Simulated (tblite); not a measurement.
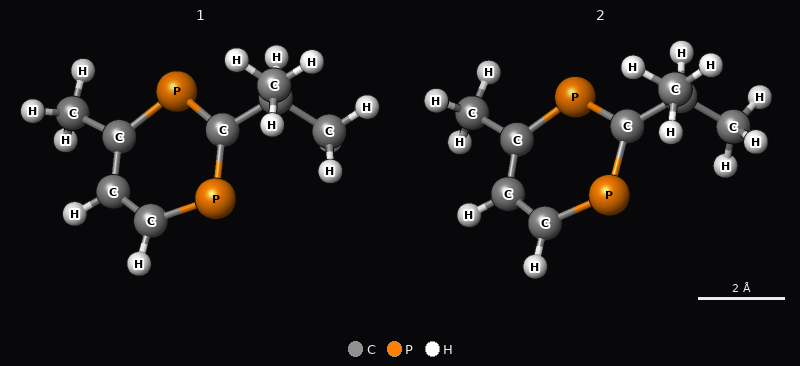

Two geometries of C8H12P2, drawn at one scale. One is the start of a relaxation, the other its converged end. Style: ball-and-stick. Shown at a tilt.

Computed with tblite, GFN2-xTB geometry optimisation, gas phase. 

> Which of the two is the end point?

Structure 1 is the relaxed one. The energy falls by 25.4 kcal/mol in 101 geometry steps. The largest move after the best rigid fit is that of an H atom, 0.99 Å. Largest moves by element: H 0.99 Å, P 0.21 Å, C 0.16 Å. Among the contacts that change: C–H 1.119 → 1.088 Å, C–C 1.498 → 1.527 Å, C–P 1.731 → 1.746 Å, C–P 1.746 → 1.732 Å. Bond angles that change, for instance: P–C–P 110.5° → 129.5°, C–P–C 118.8° → 103.2°, C–P–C 116.6° → 104.9°. Among other motions, torsion angles change about C–C by about 55°. The run took 0.85 s on 1 thread of Arm Neoverse V2, on a shared host.
